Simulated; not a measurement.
Geometry relaxation, with input and output: InClF₂ (charge −1)

InClF₂, charge −1, multiplicity 2, computed with B3LYP/def2-SVP, UKS, core potentials def2-SVP.

The geometry comes from this level: PBE0-D4/def2-TZVP. Figures and captions count atoms from 1; the log counts them from 0 in places.

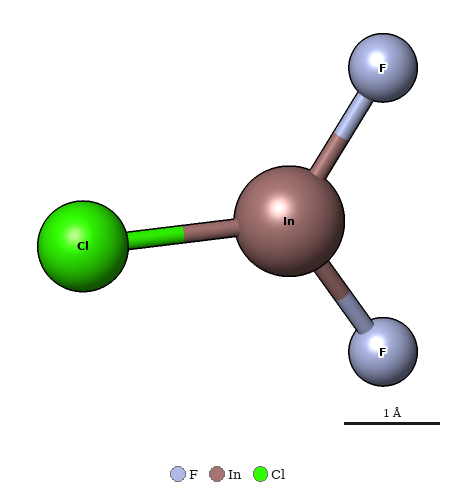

*The input geometry (ball-and-stick view, seen at an oblique angle). Sticks mark near contacts.*

Bond lengths as drawn: Cl–In 2.28 Å and F–In 1.92 Å.

## The input
```yaml
basis:
  gaussian: {orbitals: def2-SVP}
crystal:
  periodic: [false, false, false]
  atoms:
    - {symbol: F, position_ang: [0.588200, 0.614600, 1.749600]}
    - {symbol: In, position_ang: [0.046700, -0.040500, 0.025100]}
    - {symbol: F, position_ang: [0.831500, -1.720700, -0.482100]}
    - {symbol: Cl, position_ang: [-1.410900, 1.086300, -1.312800]}
relax: {}
total_charge: -1
magnetization: {spin_polarized: true, initial_magnetization: 1}
hamiltonian: {xc: {name: B3LYP}}
```

Hardware: 1 thread of Arm Neoverse V1, 24 GiB of memory available, shared host.

Launch command:
```bash
dft run molecule.yaml --threads 1 --pin off --max-ram 3480MiB --events-out events.jsonl --progress --plain --runs-dir runs
```

## The program's output
```
The last accepted step is kept in runs//last_step.txt (removed where the run ends without a failure and the disk answers)
Functional definition: B3LYP
  name "B3LYP"
  parameter a0 = 0.2
  parameter ax = 0.72
  parameter ac = 0.81
  exchange = (1 - a0 - ax)*slater_x + ax*b88_x + a0*exact_x
  correlation = (1 - ac)*vwn_rpa_c + ac*lyp_c
815 factors; integrals over basis functions are off by at most 1.8e-4 eV
mean field evaluation 1: about -23126.6963 eV, gradient 9.9e0 eV
mean field evaluation 2: about -23126.1157 eV, gradient 1.8e1 eV
mean field evaluation 4: about -23127.1692 eV, gradient 6.1e-1 eV
mean field evaluation 8: about -23127.2101 eV, gradient 7.8e-3 eV
mean field evaluation 16: about -23127.2101 eV, gradient 1.3e-5 eV
mean field -23127.21013629 eV, -849.9092963226 hartree, gradient 1.3e-5 eV, S^2 0.751433; 0 other end points of the search recorded, 0 dependent functions left out
the calculation of the forces begins
reference -23127.21038150 eV, -849.9093053338 hartree; 29, 28 occupied and 43, 44 virtual orbitals, 815 factors
relax step   1: F+E_penalty+E_count = -23127.21013629 eV  Δ(F+E_penalty+E_count) = +0.000e0 eV  max|allowed force component| = 2.604e0 eV/Å  Δτ_max = 0.0000 Å  (28 SCF iters, accepted)
these checks for a lower state are left out or cut short: starts, cluster_reference, orbital_swaps, neighbouring_geometries, increment
815 factors; integrals over basis functions are off by at most 1.8e-4 eV
mean field -23128.01626684 eV, -849.9389210740 hartree, gradient 2.3e-5 eV, S^2 0.752030; 0 other end points of the search recorded, 0 dependent functions left out
[... from here on the field's lines of each further geometry are left out, up to the last ...]
relax step   2: F+E_penalty+E_count = -23128.01626684 eV  Δ(F+E_penalty+E_count) = -8.061e-1 eV  max|allowed force component| = 5.781e-1 eV/Å  Δτ_max = 0.1957 Å  (32 SCF iters, accepted)
relax step   3: F+E_penalty+E_count = -23128.07399706 eV  Δ(F+E_penalty+E_count) = -5.773e-2 eV  max|allowed force component| = 8.332e-2 eV/Å  Δτ_max = 0.0831 Å  (32 SCF iters, accepted)
relax step   4: F+E_penalty+E_count = -23128.07916291 eV  Δ(F+E_penalty+E_count) = -5.166e-3 eV  max|allowed force component| = 5.218e-2 eV/Å  Δτ_max = 0.0381 Å  (32 SCF iters, accepted)
relax step   5: F+E_penalty+E_count = -23128.08139982 eV  Δ(F+E_penalty+E_count) = -2.237e-3 eV  max|allowed force component| = 7.138e-2 eV/Å  Δτ_max = 0.0545 Å  (32 SCF iters, accepted)
relax step   6: F+E_penalty+E_count = -23128.12123561 eV  Δ(F+E_penalty+E_count) = -3.984e-2 eV  max|allowed force component| = 2.796e-1 eV/Å  Δτ_max = 0.1267 Å  (32 SCF iters, accepted)
relax step   7: F+E_penalty+E_count = -23128.26267420 eV  Δ(F+E_penalty+E_count) = -1.414e-1 eV  max|allowed force component| = 5.075e-1 eV/Å  Δτ_max = 0.1948 Å  (31 SCF iters, accepted)
relax step   8: F+E_penalty+E_count = -23128.42712594 eV  Δ(F+E_penalty+E_count) = -1.645e-1 eV  max|allowed force component| = 4.924e-1 eV/Å  Δτ_max = 0.1952 Å  (32 SCF iters, accepted)
relax step   9: F+E_penalty+E_count = -23128.53584104 eV  Δ(F+E_penalty+E_count) = -1.087e-1 eV  max|allowed force component| = 5.133e-1 eV/Å  Δτ_max = 0.1947 Å  (31 SCF iters, accepted)
relax step  10: F+E_penalty+E_count = -23128.54621967 eV  Δ(F+E_penalty+E_count) = -1.038e-2 eV  max|allowed force component| = 9.047e-2 eV/Å  Δτ_max = 0.0533 Å  (32 SCF iters, accepted)
relax step  11: F+E_penalty+E_count = -23128.54444663 eV  Δ(F+E_penalty+E_count) = +1.773e-3 eV  max|allowed force component| = 1.657e-1 eV/Å  Δτ_max = 0.0708 Å  (32 SCF iters, rejected (line search))
relax step  12: F+E_penalty+E_count = -23128.55068612 eV  Δ(F+E_penalty+E_count) = -4.466e-3 eV  max|allowed force component| = 1.768e-2 eV/Å  Δτ_max = 0.0344 Å  (31 SCF iters, accepted)
the calculation of the forces begins
reference -23128.55096984 eV, -849.9585710467 hartree; 29, 28 occupied and 43, 44 virtual orbitals, 815 factors
relax step  13: F+E_penalty+E_count = -23128.55072976 eV  Δ(F+E_penalty+E_count) = -4.364e-5 eV  max|allowed force component| = 8.417e-3 eV/Å  Δτ_max = 0.0039 Å  (26 SCF iters, accepted)
```

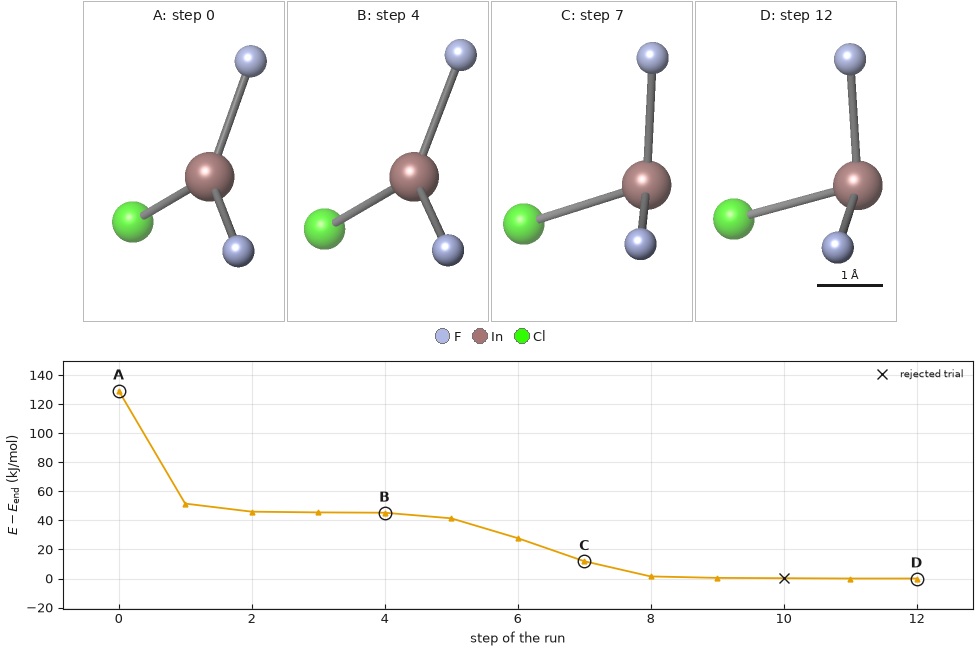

*Frames of the relaxation (ball-and-stick view, seen at a tilt) above the curves, on which the letters mark them (the first geometry is step 0 here and step 1 in the log).*

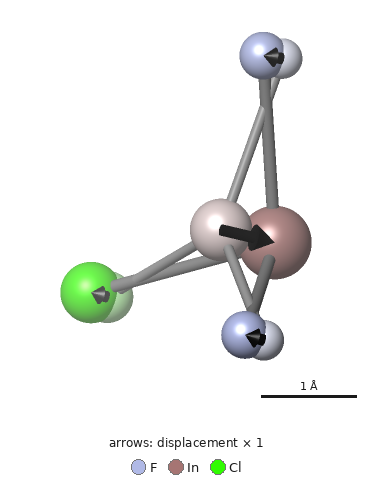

*Start (faint) and end (solid) with the displacements as black arrows, at true length (ball-and-stick view, seen at a tilt). The two geometries are laid on each other by the best rigid fit.*

Over 12 geometry steps the energy falls by 129.3 kJ/mol. The largest force component goes from 2.6 to 0.0084 eV/Å. The line search rejected the trial step at point 10 (counted from 0) and went back. The atom that moves furthest after the best rigid fit is In2 (0.62 Å). Largest moves by element: In 0.62 Å, F 0.22 Å, Cl 0.19 Å. Distances before and after: In2–Cl4 2.277 → 2.505 Å, F1–In2 1.923 → 2.028 Å. Among the angles that change: F1–In2–Cl4 122.6° → 107.3°, F1–In2–F3 114.8° → 104.7°. (Atoms are counted from 1 in the order of the input.)

```
815 factors; integrals over basis functions are off by at most 1.9e-4 eV
mean field -23128.55072976 eV, -849.9585622241 hartree, gradient 2.4e-5 eV, S^2 0.751935; 1 other end points of the search recorded, 0 dependent functions left out
the calculation of the forces begins
reference -23128.55096984 eV, -849.9585710467 hartree; 29, 28 occupied and 43, 44 virtual orbitals, 815 factors
Total energy: -23128.55096984 eV, -849.9585710467 hartree
Atom 0 at     0.730667     0.725100     1.629089 Å, force     0.000427    -0.000066    -0.000754 eV/Å
Atom 1 at    -0.372494    -0.380177     0.334871 Å, force     0.002694    -0.007764     0.008417 eV/Å
Atom 2 at     0.971840    -1.589886    -0.583265 Å, force     0.000337     0.000797     0.000072 eV/Å
Atom 3 at    -1.274513     1.184663    -1.400895 Å, force    -0.003457     0.007032    -0.007735 eV/Å
Dipole moment:    -0.403477    -0.226400     0.192920 e Å
```

## Trajectory as extended XYZ (Å, eV, eV/Å), 13 frames, from step=1 to step=13
```
4
Properties=species:S:1:pos:R:3:forces:R:3 step=1 energy=-23127.21014
F     0.5882    0.6146    1.7496    0.8015   1.0149   2.6039
In    0.0467   -0.0405    0.0251    0.3796  -0.2940   0.3493
F     0.8315   -1.7207   -0.4821    1.1720  -2.5401  -0.7932
Cl   -1.4109    1.0863   -1.3128   -2.3530   1.8192  -2.1600
4
Properties=species:S:1:pos:R:3:forces:R:3 step=2 energy=-23128.01627
F     0.6299    0.6462    1.8607    0.1988   0.1930   0.5781
In    0.0741   -0.0618    0.0504   -0.0418   0.0314  -0.0373
F     0.8876   -1.8278   -0.5035    0.2773  -0.5604  -0.1419
Cl   -1.5362    1.1832   -1.4278   -0.4343   0.3360  -0.3989
4
Properties=species:S:1:pos:R:3:forces:R:3 step=3 energy=-23128.07400
F     0.6554    0.6366    1.8955    0.0349  -0.0216   0.0367
In    0.0740   -0.0620    0.0505    0.0124  -0.0116   0.0135
F     0.9154   -1.8593   -0.4896    0.0360  -0.0318   0.0270
Cl   -1.5893    1.2243   -1.4767   -0.0833   0.0650  -0.0771
4
Properties=species:S:1:pos:R:3:forces:R:3 step=4 energy=-23128.07916
F     0.6745    0.6071    1.8955   -0.0008  -0.0397  -0.0510
In    0.0635   -0.0547    0.0418    0.0359  -0.0332   0.0387
F     0.9311   -1.8560   -0.4583   -0.0104   0.0522   0.0368
Cl   -1.6135    1.2433   -1.4992   -0.0247   0.0208  -0.0244
4
Properties=species:S:1:pos:R:3:forces:R:3 step=5 energy=-23128.08140
F     0.7007    0.5607    1.8840   -0.0186  -0.0065  -0.0661
In    0.0425   -0.0458    0.0302    0.0390  -0.0642   0.0714
F     0.9508   -1.8400   -0.4101   -0.0259   0.0639   0.0012
Cl   -1.6384    1.2647   -1.5243    0.0055   0.0068  -0.0065
4
Properties=species:S:1:pos:R:3:forces:R:3 step=6 energy=-23128.12124
F     0.7456    0.5563    1.8578    0.0089   0.0503  -0.2401
In   -0.0607   -0.1019    0.0776   -0.1987  -0.2796   0.2709
F     0.9920   -1.8088   -0.4024   -0.0106   0.2375  -0.0613
Cl   -1.6214    1.2941   -1.5532    0.2003  -0.0083   0.0305
4
Properties=species:S:1:pos:R:3:forces:R:3 step=7 energy=-23128.26267
F     0.7900    0.5769    1.8036   -0.1707  -0.0010  -0.5075
In   -0.2085   -0.1972    0.1613   -0.0193  -0.3139   0.3264
F     1.0326   -1.7510   -0.4211   -0.2214   0.4857  -0.0424
Cl   -1.5586    1.3110   -1.5640    0.4114  -0.1708   0.2235
4
Properties=species:S:1:pos:R:3:forces:R:3 step=8 energy=-23128.42713
F     0.8000    0.6229    1.7161   -0.3754  -0.1196  -0.4924
In   -0.3426   -0.3023    0.2566    0.4472  -0.0307   0.0808
F     1.0384   -1.6648   -0.4701   -0.4351   0.4532   0.0549
Cl   -1.4403    1.2839   -1.5228    0.3634  -0.3030   0.3566
4
Properties=species:S:1:pos:R:3:forces:R:3 step=9 energy=-23128.53584
F     0.7465    0.7210    1.6538   -0.2547  -0.2051  -0.2948
In   -0.3809   -0.3674    0.3206    0.5133  -0.0351   0.0926
F     0.9897   -1.6126   -0.5763   -0.3046   0.2734   0.1625
Cl   -1.2998    1.1986   -1.4183    0.0459  -0.0332   0.0397
4
Properties=species:S:1:pos:R:3:forces:R:3 step=10 energy=-23128.54622
F     0.7435    0.7037    1.6035   -0.0312   0.0387   0.0700
In   -0.4016   -0.3875    0.3394    0.0905   0.0179  -0.0089
F     0.9796   -1.5622   -0.5620   -0.0194  -0.0744  -0.0381
Cl   -1.2659    1.1857   -1.4010   -0.0399   0.0179  -0.0231
4
Properties=species:S:1:pos:R:3:forces:R:3 step=11 energy=-23128.54445 accepted=F
F     0.7235    0.7292    1.6549    0.0670   0.0356  -0.0286
In   -0.3409   -0.3593    0.3164   -0.1657  -0.1178   0.1053
F     0.9679   -1.6164   -0.5868    0.0672   0.0343  -0.0299
Cl   -1.2950    1.1862   -1.4047    0.0314   0.0479  -0.0467
4
Properties=species:S:1:pos:R:3:forces:R:3 step=12 energy=-23128.55069
F     0.7320    0.7236    1.6291   -0.0068  -0.0040  -0.0041
In   -0.3734   -0.3812    0.3359    0.0060   0.0165  -0.0167
F     0.9730   -1.5897   -0.5817   -0.0076   0.0035   0.0030
Cl   -1.2762    1.1870   -1.4035    0.0084  -0.0160   0.0177
4
Properties=species:S:1:pos:R:3:forces:R:3 step=13 energy=-23128.55073
F     0.7307    0.7251    1.6291    0.0004  -0.0001  -0.0008
In   -0.3725   -0.3802    0.3349    0.0027  -0.0078   0.0084
F     0.9718   -1.5899   -0.5833    0.0003   0.0008   0.0001
Cl   -1.2745    1.1847   -1.4009   -0.0035   0.0070  -0.0077
```

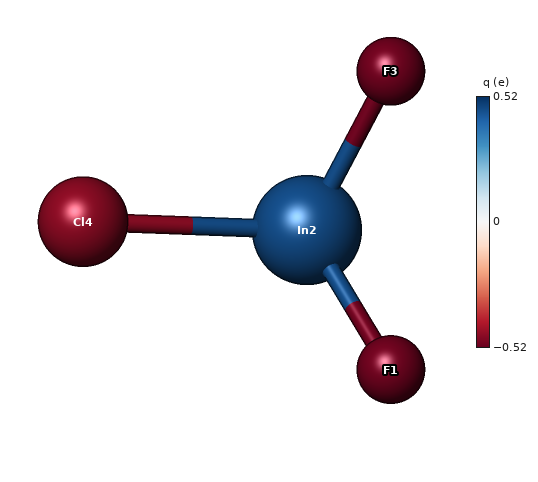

*Mulliken charges, as the colour of each atom (ball-and-stick view, seen at a tilt; atoms are numbered from 1 in the order of the input).*

By element: F −0.50, In +0.46 and Cl −0.46 e.

## Key numbers

```tsv
quantity	value
outcome	converged
total energy	−849.958571 hartree
basis functions	72
largest force	0.012 eV/Å
⟨S²⟩	0.752
SCF solution under orbital rotations	stable
wall time	70 s
peak memory	0.21 GiB
```
